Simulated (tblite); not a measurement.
# C4H3Se (SMILES [c]1ccc[se]1): GFN1-xTB

Aim: the vertical doublet–quartet gap of C4H3Se at GFN1-xTB, from 2 runs. 

Program for the calculation: tblite 0.8.0.

18 further runs of the same task are left out: 18 set aside as unsound or not needed.

## Step 1: The structure to begin with

C4H3Se: 8 atoms, total charge 0, spin state doublet. As SMILES, `[c]1ccc[se]1`. The shape is that of a PBE0-D4/def2-TZVP optimisation.

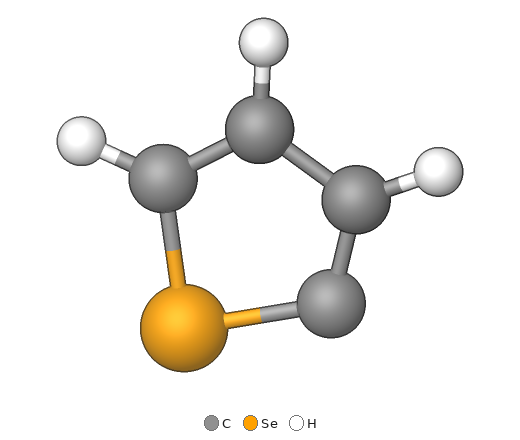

The structure, seen from a chosen angle (carbon grey, selenium orange, hydrogen white).

## Step 2: Energy and gradient at GFN1-xTB

The input, calc.py:

```python
import json
import numpy as np
from tblite.interface import Calculator
from tblite.interface import symbols_to_numbers

geometry = """
C     -0.811200     1.421500     0.171200
C      0.368200     0.941200     0.600800
C      0.593900    -0.397300     0.138300
C     -0.392100    -0.927100    -0.627700
Se    -1.802100     0.272400    -0.868100
H      1.067500     1.488900     1.219200
H      1.494100    -0.947800     0.385900
H     -0.426100    -1.909000    -1.075200
"""
lines = [l.split() for l in geometry.strip().splitlines()]
symbols = [l[0] for l in lines]
numbers = np.array(symbols_to_numbers(symbols))
positions = np.array([l[1:4] for l in lines], float) / 0.52917721

calc = Calculator("GFN1-xTB", numbers, positions, charge=0, uhf=1)
calc.set("accuracy", 0.1)
calc.add("spin-polarization", 1.0)
res = calc.singlepoint()

print(f"Energy: {res.get('energy') * 27.211386:.8f} eV")
eps = np.atleast_2d(res.get("orbital-energies")) * 27.211386
occ = np.atleast_2d(res.get("orbital-occupations"))
filled = occ.sum(axis=0) if eps.shape[0] == 1 else occ[0]
homo = np.nonzero(filled > 0.5)[0].max()
print(f"HOMO {eps[0, homo]:.4f} eV")
if homo + 1 < eps.shape[1]:
    print(f"LUMO {eps[0, homo + 1]:.4f} eV, gap {eps[0, homo + 1] - eps[0, homo]:.4f} eV")
mu = res.get("dipole") * 2.541746
print(f"Dipole moment: {np.linalg.norm(mu):.4f} D, components " + " ".join(f"{c:.4f}" for c in mu))
q = res.get("charges")
g = res.get("gradient")
print("atom     charge      dE/dx        dE/dy        dE/dz   (Eh/bohr)")
for i, s in enumerate(symbols):
    print(f"{s:<2}{i + 1:<3} {q[i]:9.4f} {g[i, 0]:12.7f} {g[i, 1]:12.7f} {g[i, 2]:12.7f}")
print(f"gradient norm {np.linalg.norm(g):.6f} Eh/bohr")
out = {k: np.asarray(res.get(k)).tolist() for k in ("energy", "gradient", "charges", "dipole", "orbital-energies", "orbital-occupations")}
out.update(symbols=symbols, positions=(positions * 0.529177210903).tolist())
json.dump(out, open("results.json", "w"))
```

Started as:

```sh
python calc.py
```

What it wrote:

```text
------------------------------------------------------------
  cycle        total energy    energy error   density error
------------------------------------------------------------
      1     -13.24331400438  -1.3418889E+01   4.8312132E-01
      2     -13.26192906545  -1.8615061E-02   2.7351522E-01
      3     -13.16057150816   1.0135756E-01   2.0189549E-01
      4     -13.29108647877  -1.3051497E-01   2.3381022E-02
      5     -13.29137735744  -2.9087867E-04   1.4113973E-02
      6     -13.29145786238  -8.0504939E-05   3.9006503E-03
      7     -13.29148526520  -2.7402818E-05   1.7235080E-03
      8     -13.29148821627  -2.9510711E-06   6.5439845E-04
      9     -13.29148826189  -4.5622768E-08   3.7770847E-04
     10     -13.29148845150  -1.8960690E-07   1.3526547E-04
     11     -13.29148846280  -1.1305518E-08   4.1953982E-05
     12     -13.29148846355  -7.4219564E-10   2.9679322E-05
     13     -13.29148846483  -1.2844765E-09   2.3936418E-06
     14     -13.29148846484  -4.6096460E-12   6.3154186E-07
------------------------------------------------------------

 total:                                   0.013 sec
Energy: -361.67982313 eV
HOMO -10.7651 eV
LUMO -7.2163 eV, gap 3.5488 eV
Dipole moment: 0.9543 D, components -0.3631 -0.7194 -0.5112
atom     charge      dE/dx        dE/dy        dE/dz   (Eh/bohr)
C 1     -0.0528   -0.0032729    0.0060661    0.0008746
C 2     -0.0575    0.0052893   -0.0009652    0.0024529
C 3     -0.0465   -0.0022754    0.0036714    0.0003595
C 4     -0.0602    0.0025611   -0.0052115   -0.0008812
Se5      0.1214    0.0005363   -0.0022341   -0.0006866
H 6      0.0339   -0.0000846    0.0021456    0.0008897
H 7      0.0313   -0.0004768   -0.0015984   -0.0009536
H 8      0.0303   -0.0022770   -0.0018739   -0.0020552
gradient norm 0.012816 Eh/bohr
```

Run time: 0.24 s. Hardware: 1 thread of Intel Xeon at 2.70GHz, shared host.

## Step 3: The quartet at the same level

The input, geom.xyz:

```xyz
8

C     -0.811200     1.421500     0.171200
C      0.368200     0.941200     0.600800
C      0.593900    -0.397300     0.138300
C     -0.392100    -0.927100    -0.627700
Se    -1.802100     0.272400    -0.868100
H      1.067500     1.488900     1.219200
H      1.494100    -0.947800     0.385900
H     -0.426100    -1.909000    -1.075200
```

The input, calc.py:

```python
import json
import numpy as np
from tblite.interface import Calculator
from tblite.interface import symbols_to_numbers

symbols = list(map(str, np.loadtxt("geom.xyz", skiprows=2, usecols=0, dtype=str, ndmin=1)))
numbers = np.array(symbols_to_numbers(symbols))
positions = np.loadtxt("geom.xyz", skiprows=2, usecols=(1, 2, 3), ndmin=2) / 0.52917721

tb = Calculator("GFN1-xTB", numbers, positions, charge=0, uhf=3)
tb.set("verbosity", 0)
tb.set("accuracy", 0.1)
tb.add("spin-polarization", 1.0)
wfn = tb.singlepoint()

print(f"E(total): {wfn.get('energy') * 627.5095:.8f} kcal/mol")
eps = np.atleast_2d(wfn.get("orbital-energies")) * 27.211386
occ = np.atleast_2d(wfn.get("orbital-occupations"))
filled = occ.sum(axis=0) if eps.shape[0] == 1 else occ[0]
homo = np.nonzero(filled > 0.5)[0].max()
print(f"HOMO {eps[0, homo]:.4f} eV")
if homo + 1 < eps.shape[1]:
    print(f"LUMO {eps[0, homo + 1]:.4f} eV, gap {eps[0, homo + 1] - eps[0, homo]:.4f} eV")
mu = wfn.get("dipole") * 2.541746
print(f"dipole: {np.linalg.norm(mu):.4f} D, components " + " ".join(f"{c:.4f}" for c in mu))
q = wfn.get("charges")
g = wfn.get("gradient")
print("atom     charge      dE/dx        dE/dy        dE/dz   (Eh/bohr)")
for i, s in enumerate(symbols):
    print(f"{s:<2}{i + 1:<3} {q[i]:9.4f} {g[i, 0]:12.7f} {g[i, 1]:12.7f} {g[i, 2]:12.7f}")
print(f"gradient norm {np.linalg.norm(g):.6f} Eh/bohr")
out = {k: np.asarray(wfn.get(k)).tolist() for k in ("energy", "gradient", "charges", "dipole", "orbital-energies", "orbital-occupations")}
out.update(symbols=symbols, positions=(positions * 0.529177210903).tolist())
json.dump(out, open("results.json", "w"))
```

Started as:

```sh
python calc.py
```

What it wrote:

```text
E(total): -8261.25141837 kcal/mol
HOMO -7.4618 eV
LUMO -5.8166 eV, gap 1.6451 eV
dipole: 0.8480 D, components 0.5658 -0.6308 0.0311
atom     charge      dE/dx        dE/dy        dE/dz   (Eh/bohr)
C 1     -0.0355    0.0547989   -0.0387183    0.0127939
C 2     -0.0489   -0.0812317    0.0783182   -0.0098172
C 3     -0.0325   -0.0573833   -0.0778186   -0.0651177
C 4     -0.0520    0.0529428    0.0325098    0.0429081
Se5      0.0713    0.0349304    0.0066921    0.0218616
H 6      0.0348   -0.0004846    0.0021531    0.0006768
H 7      0.0318   -0.0009355   -0.0015548   -0.0011841
H 8      0.0310   -0.0026371   -0.0015815   -0.0021214
gradient norm 0.196344 Eh/bohr
```

Run time: 0.22 s. Hardware: 1 thread of Intel Xeon at 2.70GHz, shared host.

## Step 4: Results

Level: GFN1-xTB.

```
                                        quantity         value
                           doublet: total energy  -13.29149 Eh
                          doublet: dipole moment        0.95 D
  doublet: HOMO energy (as the program lists it)     -10.77 eV
  doublet: LUMO energy (as the program lists it)      -7.22 eV
               doublet: largest force on an atom    0.357 eV/Å
                           quartet: total energy  -13.16514 Eh
                          quartet: dipole moment        0.85 D
  quartet: HOMO energy (as the program lists it)      -7.46 eV
  quartet: LUMO energy (as the program lists it)      -5.82 eV
               quartet: largest force on an atom    5.994 eV/Å
vertical energy of the quartet above the doublet      3.438 eV
```

What this shows: At this shape the quartet lies 3.44 eV (79 kcal/mol) above the doublet. The largest force (doublet) is 0.36 eV/Å: the shape isn't a stationary point for this species at this level. Mulliken charges (quartet) run from -0.05 on C4 to +0.07 on Se5.
